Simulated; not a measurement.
Wannier-function calculation, with input and output: MoSe2

MoSe2 (slab, 3 atoms in the cell), computed with maximally localised Wannier functions of PBE bands, plane waves, PAW, no spin polarisation.

The geometry comes from this level: r2SCAN. It belongs to a series of runs on one base structure; here: anion p.

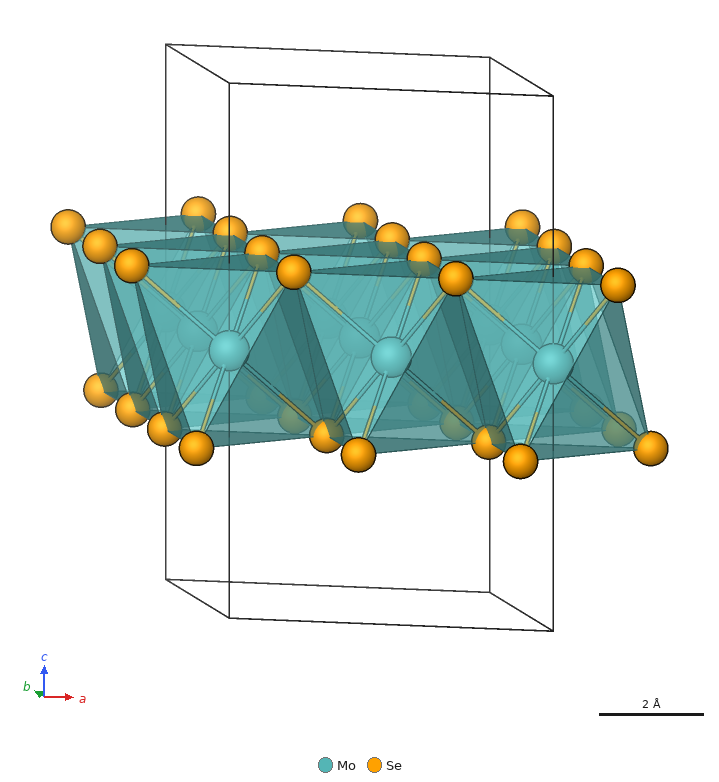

Fig. 1: The structure as given in the input (polyhedral view of the 2 × 2 repeat of the cell, with the vacuum cut short, seen slightly off an axis; polyhedra are completed across the faces of the cell).

The input
```yaml
crystal:
  lattice:
    - [3.3071908719, 0.0, 0.0]
    - [-1.653595436, 2.8641113102, 0.0]
    - [0.0, 0.0, 30.4799128456]
  atoms:
    - { symbol: Mo, position: [0.0, 0.0, 0.2952764349] }
    - { symbol: Se, position: [0.3333333333, 0.6666666667, 0.3506150346] }
    - { symbol: Se, position: [0.6666666667, 0.3333333333, 0.2399378352] }
  periodic: [true, true, false]
kpoints:
  mp_grid: { grid: [9, 9, 1] }
  band_path:
    path:
      - [0, 0, 0]
      - [0.5, 0, 0]
      - [0.3333333333333, 0.3333333333333, 0]
      - [0, 0, 0]
    npoints: 10
hamiltonian:
  xc: pbe
scf:
  occupations: { method: fermi_dirac, width: 0.02 }
  n_extra_bands: 6
output:
  forces: false
  stress: false
  eigenvalues: true
  wannier:
    kmesh: [6, 6, 1]
    projections: [{ species: Se, l: p, shell: 4 }]
    minimise: true
    write_hr: true
    conv_tol: 1.0e-08
    max_iter: 3000
  write_density: true
  write_potential: true
  elf: true
  volumetric_format: npy
```

File wannier.win
```
! dft wannier90 interface
! projections by site (counted from 0) and shell: 1 4P, 2 4P
! states of the run's bands (counted from 1): combinations of 17-27
! their least projectability: 0.7493
num_bands = 6
num_wann  = 6
num_iter  = 2000
conv_tol = 1e-8
conv_window = 5
guiding_centres = true
write_hr = true

begin unit_cell_cart
Ang
        3.307190871883022   2.8867622813881636e-11                      0.0
      -1.6535954359665108       2.8641113102002698                      0.0
                      0.0                      0.0            30.4799128456
end unit_cell_cart

begin atoms_frac
Mo                       0.0                      0.0             0.2952764349
Se        0.3333333333333333       0.6666666666666666             0.3506150346
Se        0.6666666666666666       0.3333333333333333             0.2399378352
end atoms_frac

mp_grid = 6 6 1
```

Launch command:
```bash
dft run input.yaml --threads 4 --pin off --max-ram 5529MiB --backend cpu --events-out ev --progress --plain --runs-dir out
```

What the program printed
```
scf.n_extra_bands = 6 over 23 filled bands (N_el = 46.0): the run solves 29 bands
Engine: dft, aarch64-unknown-linux-gnu
Pseudopotentials: kind: paw
Pseudopotential: Mo, paw, valence charge 14, recommended cutoff 420 eV (normal), Mo.paw
Pseudopotential: Se, paw, valence charge 16, recommended cutoff 420 eV (normal), Se.paw
Functional definition: PBE
  parameter kappa = 0.804
  parameter beta = 0.06672455060314922
  exchange = pbe_x(kappa = kappa, mu = beta*pi^2/3)
  correlation = pbe_c(beta = beta)
Crystal: 3 atoms, lattice volume = 288.711 Å³
Basis set: ecut = 420 eV, 5741 PW (Γ)
Bands: 29, of which v1, the nominal top of the filled ones, is band 23 counted from 1 (22 counted from 0)
Symmetry: 12 space group operations
Space group: P-3m1 (ITA 164), of the structure as read, at distance tolerance 6.6e-5 Å
k-points: 12 of 81
Non-local potential: Mo, projectors of the file, l = 0: 3, l = 1: 2, l = 2: 2, l = 3: 1
Non-local potential: Se, projectors of the file, l = 0: 2, l = 1: 2, l = 2: 3, l = 3: 1
PAW form: soft (Blöchl's): semilocal exchange-correlation on the pseudo side does not see the compensation charge
PAW one-centre angular grid: Mo, 590 points (default); XC on 64 Gauss nodes
PAW one-centre angular grid: Se, 590 points (default); XC on 64 Gauss nodes
Initial density: superposition of atomic densities (neutral atoms: chi_scale 0, normalization atom), corrected by the library's trained network
Initial wavefunctions: pseudopotential atomic-orbital guess
Functional: x = pbe(κ = 0.804, μ = 0.2195149727645171), c = pbe(β = 0.06672455060314922)
SCF iter   1: F=—  HF=-15895.518407 eV  |F-HF|=—  |Δ(HF+E_count)|=         —  Δρ=1.70e-3  dr2=4.59e-3  ethr=1.77e-3  ⟨swp⟩=14.2  Hψ=2336  notcnv=0
preconditioner: auto → LDOS  [insulator: Δε(μ)=0.297 eV  Ē_g=8.764 eV  σ=0.020 eV  W_gap=0.67  n_scr=18 (ndim 8)  ℏωp=9.3 eV  f_vac=0.766  D(μ)=1.65/eV (n_scr^D=8)  ε∞_Penn≈2.1  β→1.0]
SCF iter   2: F=—  HF=-15895.515776 eV  |F-HF|=—  |Δ(HF+E_count)|=   2.63e-3  Δρ=8.01e-4  dr2=2.36e-3  ethr=9.97e-6  ⟨swp⟩=4.4  Hψ=1136  notcnv=0  defer=13
SCF iter   3: F=—  HF=-15895.515241 eV  |F-HF|=—  |Δ(HF+E_count)|=   5.36e-4  Δρ=2.45e-4  dr2=1.67e-4  ethr=5.13e-6  ⟨swp⟩=3.1  Hψ=633  notcnv=0  defer=13
SCF iter   4: F=—  HF=-15895.515247 eV  |F-HF|=—  |Δ(HF+E_count)|=   6.19e-6  Δρ=4.42e-5  dr2=4.50e-6  ethr=3.62e-7  ⟨swp⟩=2.8  Hψ=622  notcnv=0  defer=13
SCF iter   5: F=—  HF=-15895.515240 eV  |F-HF|=—  |Δ(HF+E_count)|=   6.81e-6  Δρ=7.44e-6  dr2=1.44e-7  ethr=9.77e-9  ⟨swp⟩=3.3  Hψ=780  notcnv=0  defer=13
SCF iter   6: F=-15895.515240 eV  HF=-15895.515240 eV  |F-HF|=1.20e-8  |Δ(HF+E_count)|=   7.70e-8  Δρ=3.31e-6  dr2=2.66e-8  ethr=2.17e-10  ⟨swp⟩=13.2  Hψ=1482  notcnv=0
SCF 1 converged in 6 iterations: F = -15895.515240 eV  dr2 = 2.66e-8
  greatest PAW one-centre occupation: 1.000 electrons in one spin orbital (limit 2), on the Se atom at site 2 (counted from 0), in its partial waves of l = 2
```

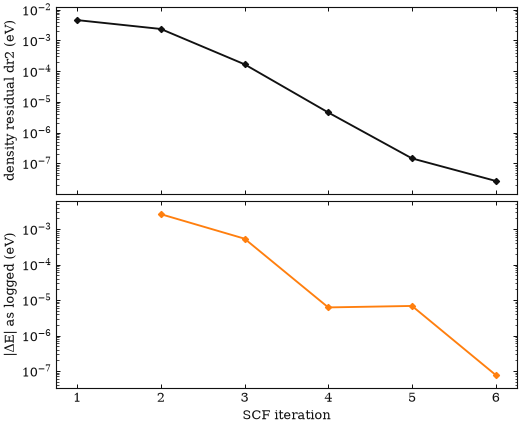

Fig. 2: Convergence of the self-consistent field: density residual dr2 and size of the energy change against the SCF iteration. The residual falls at every step.

```
NSCF: frozen V_eff on 31 k-points
NSCF: frozen V_eff on 10 k-points
WARN: eigensolver did not converge (k=0): 2 band(s) unlocked after 20 sweeps at ethr=1.57e-12 eV (storage-precision floor; scheduled 1.00e-12 eV) (lowest unlocked band 27, counted from 0; max residual 8.58e-3 eV among the unlocked bands, 8.58e-3 eV over every band; other slots of this pass that fall short are told together in one closing line; warning suppressed until the next SCF loop or pass starts)
WARN: eigensolver did not converge in 10 slots of this pass, the one above among them; of largest residual over every band (k=4): 2 band(s) unlocked (lowest unlocked band 27, counted from 0; max residual 2.52e-2 eV among the unlocked bands, 2.52e-2 eV over every band); of lowest unlocked band (k=0): band 27
the Wannier pass solved 10 of the 36 points of its mesh, and has the states at the others by symmetry: states obtained by the crystal's operations at points that were solved too leave a residual of 4.74e-13 eV (read by the count's bands and the next), within 6.67e-6 eV
NSCF: frozen V_eff on 10 k-points
the Wannier pass solved 10 of the 36 points of its mesh, and has the states at the others by symmetry: states obtained by the crystal's operations at points that were solved too leave a residual of 6.93e-13 eV (read by the count's bands and the next), within 6.67e-6 eV
WARN: The output density's exchange-correlation potential varies sharply where the density is thin. Do not read a vacuum level from v_tot or v_xc, or from such a field of the output density. On a cell that repeats whose density bears no net charge and no dipole along the vacuum's axis use v_es (v_loc + v_h of the components); under efield.dipole_correction with no amplitude use v_es + v_field, which holds any external_charges[].barrier, or the levels of the report's work_function block, which leave it out; under a non-zero efield.amplitude the vacuum is tilted and has no level; on a cell that repeats and bears such a dipole with no correction it is tilted too, and efield.dipole_correction with no amplitude gives each side of its ramp a level where efield: is served; in a cell that repeats whose density bears a net charge (total_charge, or a fill off its count) it is curved and has none; of a slab under crystal.periodic whose density bears no net charge use v_es, which has a level on each side, short of where the two are joined; of another it falls or rises all the way out and has none; of a slab beside external_charges read slab_vacuum_level instead, which it has where they leave it neutral. The grid or the basis barely resolves most such structure, and the values can differ between equally converged runs; as a rule a tighter scf.convergence.dr2_threshold does not remove it. Where the density itself ripples (under the LDA too) a higher basis.ecutwfc lessens it. The files hold the spikes' plane waves up to the density's cutoff. Files: v_tot_of_output_density and the like, and their columns of v_z.tsv (output.write_potential); v_xc_of_output_density and the like, and their columns of v_comp_z.tsv (output.write_potential_components). Measured: with its Gaussian average of σ = 0.25 Å subtracted twice, the exchange-correlation potential is over 0.1 eV at 1390 of the grid points where the equally averaged density (valence and model cores) is under 1e-3 e/Å³, and 0.510 eV at the most among them, at an averaged density of 3.1e-4 e/Å³. The input density's (outcome.potential() and, of a run that writes arrays, v_tot and v_xc) is over 0.1 eV, so measured, at 1418 points of its own thin density, 0.509 eV at the most. See output.write_potential in the manual, Limitations
SCF converged after 6 iterations
Free energy (F): -15895.515240 eV
Harris-Foulkes:  -15895.515240 eV  (|F-HF|=1.20e-8)
Internal energy: -15895.513351 eV  (E = F + TS)
E sigma→0 (E₀):  -15895.514295 eV
Entropy (-TS):   -0.001889 eV (-0.630 meV/atom)
Fermi energy:    -4.549463 eV
--- Per-component energies (eV) ---
  E_band       = -1613.976162
  E_kinetic    = 678.098662
  E_local      = -124921.647537  (includes V_loc(G=0)·N_el)
  E_nonlocal   = -1047.366589
  E_hartree    = 61904.694414
  E_xc         = -391.901517
  E_vxc        = -425.376718  (∫ρ·V_xc dr)
  E_paw        = -7024.493743  (= ΣΔE_a)
  E_vpaw       = 292.911833  (= ΣTr[D̂ρ^β])
  E_aug_tail   = -0.001126  (compensation charges beyond the density's cutoff)
  E_ewald      = 54907.104085
  E_smearing   = -0.001889  (= −TS)
  E_closure    = 0.000000  (closes the sum)
  Σ components = -15895.515240   (vs F -15895.515240, Δ=0.00e0)
--- Band table (eV; the first three rows and the last of 12) ---
  k-point 0: bands = ["-66.2164", "-52.7847", "-52.7847", "-52.7844", "-52.7844", "-52.7349", "-52.7349", "-52.7348", "-52.7348", "-52.7143", "-52.7141", "-40.2861", "-40.2292", "-40.2292", "-19.5048", "-18.6249", "-10.6905", "-7.8335", "-7.8335", "-7.4718", "-5.6747", "-5.4119", "-5.4119", "-4.2141", "-4.2141", "-1.3004 (-1.3004°)", "-1.3004 (-1.3004°)", "-0.6605", "-0.4243"]
  k-point 1: bands = ["-66.2139", "-52.7846", "-52.7845", "-52.7842", "-52.7840", "-52.7351", "-52.7350", "-52.7349", "-52.7348", "-52.7141", "-52.7139", "-40.2797", "-40.2586", "-40.2359", "-19.3319", "-18.5429", "-10.4583", "-8.5686", "-7.7491", "-6.9634", "-6.2528", "-5.8046", "-5.6282", "-4.2969", "-3.9040", "-2.0739", "-1.4331 (-1.4331°)", "-0.3549", "-0.1665"]
  k-point 2: bands = ["-66.2073", "-52.7846", "-52.7844", "-52.7830", "-52.7828", "-52.7357", "-52.7353", "-52.7350", "-52.7348", "-52.7135", "-52.7133", "-40.3328", "-40.2633", "-40.2530", "-18.8574", "-18.3170", "-9.8778", "-9.2715", "-8.1516", "-7.6844", "-6.7311", "-6.1706", "-5.8886", "-4.2059", "-3.6962", "-2.5368", "-1.5308", "0.3189", "0.5359"]
  k-point 11: bands = ["-66.1916", "-52.7828", "-52.7820", "-52.7820", "-52.7819", "-52.7362", "-52.7361", "-52.7361", "-52.7349", "-52.7120", "-52.7120", "-40.4012", "-40.4012", "-40.2243", "-17.4990", "-17.4990", "-9.8825", "-9.8825", "-9.8463", "-8.3158", "-8.2487", "-8.2487", "-4.2237", "-4.2237", "-3.8526", "-1.7167", "-1.7167", "1.3975", "2.8786"]
  ° read free of the cell's end (the report's vacuum.weakly_bound_levels)
Wannier search: line search 1 of at most 3000: gauge-dependent spread (as the search counts it) 0.2983039 Å², largest recent change 4.5e-2 Å² and fall left 1.5e-5 Å² against conv_tol 1.0e-8 Å², 0 stops escaped
```

File wannier.spreads.toml
```
omega_i_ang2 = 14.77372401555904
omega_d_ang2 = 0.022847290036880744
omega_od_ang2 = 0.27534370031349853
omega_total_ang2 = 15.07191500590942
least_projectability = 0.7493182090522313
b_vectors_match_mmn = true
n_iter = 41
converged = true
rejected_fitted_steps = 1

[[wannier]]
r = [1.6534352261408454, 0.9547060495689977, 7.533303357186865]
spread = 2.5113630177848307

[[wannier]]
r = [-0.00016998522379085384, 1.9094341414221112, 10.466696649837447]
spread = 2.5113635477330405

[[wannier]]
r = [0.01725329255923739, 1.8921452487520198, 10.463846427070644]
spread = 2.5114827245378137

[[wannier]]
r = [1.6693610479402594, 0.9734253612629737, 7.536158260803072]
spread = 2.5116975474863636

[[wannier]]
r = [1.637081543970888, 0.9361101012533473, 7.53618468582886]
spread = 2.5128968563511904

[[wannier]]
r = [-0.018000592443626985, 1.926664639046561, 10.463810619803633]
spread = 2.5131113120163207

[[curvature_check]]
after_line_search = 9
omega_tilde_before_ang2 = 0.29820331678370043
krylov_steps = 24
lowest_ritz_value_ang2 = -0.00011092932105412928
residual_ang2 = 2.7525297752101046e-16
settled = true
first_negative_step = 6
curvature_along_ang2 = -0.00010054765111322281
angle_rad = 0.07677591934357521
omega_tilde_after_ang2 = 0.2982028354935833
outcome = "escaped"

[[curvature_check]]
after_line_search = 41
omega_tilde_before_ang2 = 0.29819099035037927
krylov_steps = 22
lowest_ritz_value_ang2 = 3.657212613385121e-6
residual_ang2 = 3.026876445226026e-14
settled = true
outcome = "no-negative-curvature"
```

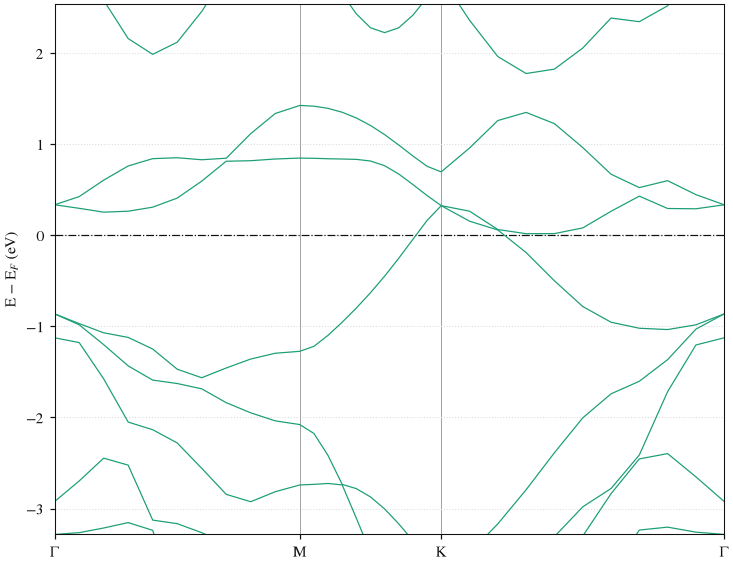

Fig. 3: Band structure along Γ–M–K–Γ, with energies from the Fermi level. Bands cross the Fermi level: a metal at this level of theory.

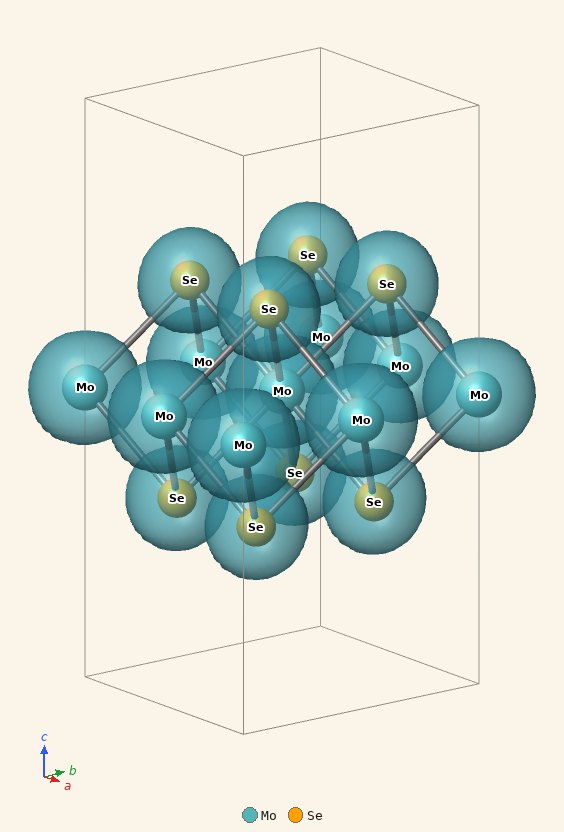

Fig. 4: Isosurface of the valence electron density at 0.8 e/Å³ (cyan), seen slightly off an axis. Sticks mark near contacts. At this value the density breaks into separate islands; it holds about 70 % of the electrons treated as valence (semicore included). It is pinched off along the Mo–Se (2.55 Å) contacts. On the grid the lowest density along these lines, outside the cores, is 0.48 e/Å³ (Mo–Se, 2.55 Å). The fields are those of the smooth PAW valence density.

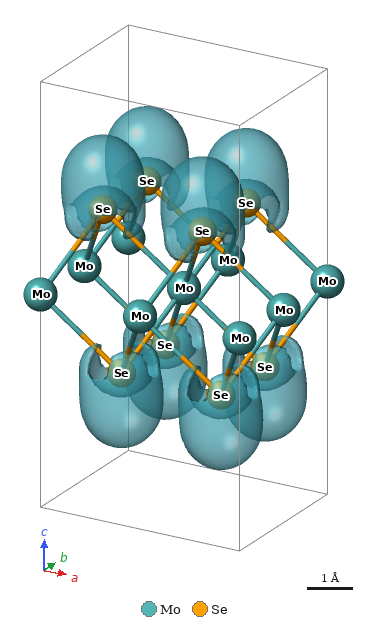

Fig. 5: Isosurface of the ELF at 0.75 (cyan), seen slightly off an axis. Core shells and regions of very low density are left out. Sticks mark near contacts. Counts are for one cell; the picture repeats the cell along the surface.  Values along the shortest contacts: Mo–Se (2.55 Å): the ELF is about 0.40 at the midpoint.

Key numbers

```csv
quantity,value
outcome,converged
electrons treated,46
free energy,−15895.5152 eV
total spread of the Wannier functions,15.072 Å²
Fermi energy,−4.549 eV
band gap,none (metallic)
hardware,"4 threads of Arm Neoverse N1, 24 GiB of memory available, shared host"
wall time,15 s (CPU time 55 s)
peak memory,0.65 GiB
```

Remarks

The program warns: the eigensolver left some states unconverged; the exchange-correlation potential is rough where the density is thin.
